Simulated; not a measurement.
## Single-point calculation of C5H7N

- system: C5H7N (3-methylpyrrole), SMILES Cc1cc[nH]c1
- method: RPA (PBE)/6-31G*, RKS

The geometry comes from this level: PBE0-D4/def2-TZVP.

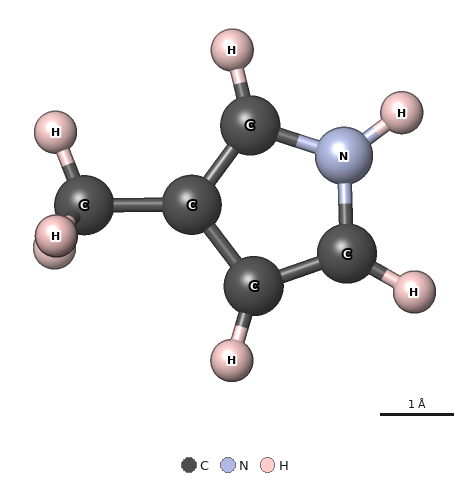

**Figure 1.** The structure (ball-and-stick view, seen at a tilt).

Input file
```yaml
crystal:
  periodic: [false, false, false]
  atoms:
    - {symbol: C, position_ang: [-0.454960, -0.682720, 1.762210]}
    - {symbol: C, position_ang: [-0.106710, -0.158560, 0.411770]}
    - {symbol: C, position_ang: [0.548260, -0.862120, -0.634670]}
    - {symbol: C, position_ang: [0.671020, -0.009580, -1.700840]}
    - {symbol: N, position_ang: [0.117470, 1.181760, -1.343300]}
    - {symbol: C, position_ang: [-0.357450, 1.103910, -0.065170]}
    - {symbol: H, position_ang: [0.435410, -1.003690, 2.310490]}
    - {symbol: H, position_ang: [-1.123260, -1.546220, 1.697970]}
    - {symbol: H, position_ang: [-0.956020, 0.079100, 2.362490]}
    - {symbol: H, position_ang: [0.891120, -1.885340, -0.603750]}
    - {symbol: H, position_ang: [1.105180, -0.156940, -2.676610]}
    - {symbol: H, position_ang: [0.065780, 1.993740, -1.929300]}
    - {symbol: H, position_ang: [-0.835840, 1.946680, 0.408690]}
basis:
  gaussian:
    orbitals: 6-31G_st_-spherical.json
hamiltonian:
  xc: pbe
correlation:
  method: rpa
  frozen_orbitals: {C: 1, H: 0, "N": 1}
```

Run on 1 thread of Arm Neoverse V1, 24 GiB of memory available, shared host.

Command:
```bash
dft run job.yaml --threads 1 --pin off --max-ram 3480MiB --events-out events.jsonl --progress --plain --runs-dir runs
```

Log
```
Functional definition: PBE
  name "PBE"
  parameter kappa = 0.804
  parameter beta = 0.06672455060314922
  exchange = pbe_x(kappa = kappa, mu = beta*pi^2/3)
  correlation = pbe_c(beta = beta)
1083 factors; integrals over basis functions are off by at most 1.2e-3 eV
mean field evaluation 1: about -6768.9055 eV, gradient 6.5e1 eV
mean field evaluation 2: about -6768.8899 eV, gradient 6.5e1 eV
mean field evaluation 4: about -6779.3596 eV, gradient 1.3e1 eV
mean field evaluation 8: about -6779.7818 eV, gradient 1.8e-1 eV
mean field evaluation 16: about -6779.7818 eV, gradient 5.5e-5 eV
mean field -6779.78175786 eV, -249.1523841002 hartree, gradient 8.7e-6 eV, S^2 0.000000; 0 other end points of the search recorded, 0 dependent functions left out
6 core orbitals not correlated: weight in the atoms' cores, before any rotation towards them, 1.000 or more for the frozen orbitals, at most 0.000 for the correlated occupied ones
reference -6743.16953213 eV, -247.8069096214 hartree; 16, 16 occupied and 76, 76 virtual orbitals, 1083 factors
Total energy: -6776.82453854 eV, -249.0437082946 hartree
```

Results in brief

| quantity | value |
| --- | --- |
| outcome | converged |
| total energy | −249.043708 hartree |
| SCF energy | −249.152385 hartree |
| correlation energy | −1.236799 hartree |
| basis functions | 98 |
| SCF solution under orbital rotations | stable |
| wall time | 5.4 s |
| peak memory | 0.17 GiB |
